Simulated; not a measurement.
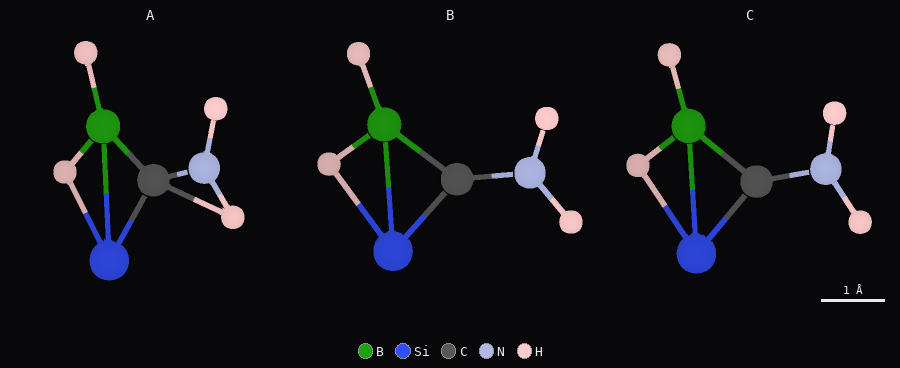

3 geometries from one relaxation of CH4BNSi, in shuffled order. The picture is a ball-and-stick view, seen at a tilt.



Level of theory: RKS PBE-D4/def2-SVP. Settings: force threshold 0.03 eV/Å; at most 250 steps.

Order the frames from highest to lowest energy.

A, C, B. They are steps 0, 3, 8, at +1486.9 kJ/mol, +52.6 kJ/mol relative to the last. An H atom moves most after the best rigid fit: 0.68 Å. Largest moves by element: H 0.68 Å, N 0.46 Å, B 0.34 Å, Si 0.31 Å, C 0.07 Å. Some distances before and after: B–N 1.853 → 2.631 Å, C–H 1.470 → 2.074 Å, N–Si 2.518 → 3.005 Å, C–N 0.980 → 1.345 Å. Among the angles between lasting bonds that change: C–B–H 87.2° → 111.2°, B–H–Si 112.5° → 88.6°, B–C–Si 102.4° → 79.5°. The energy falls by 1486.9 kJ/mol in 8 geometry steps. The largest force component goes from 44 to 0.023 eV/Å. The run took 14 s on 2 threads of Arm Neoverse V1, with other jobs on the host.
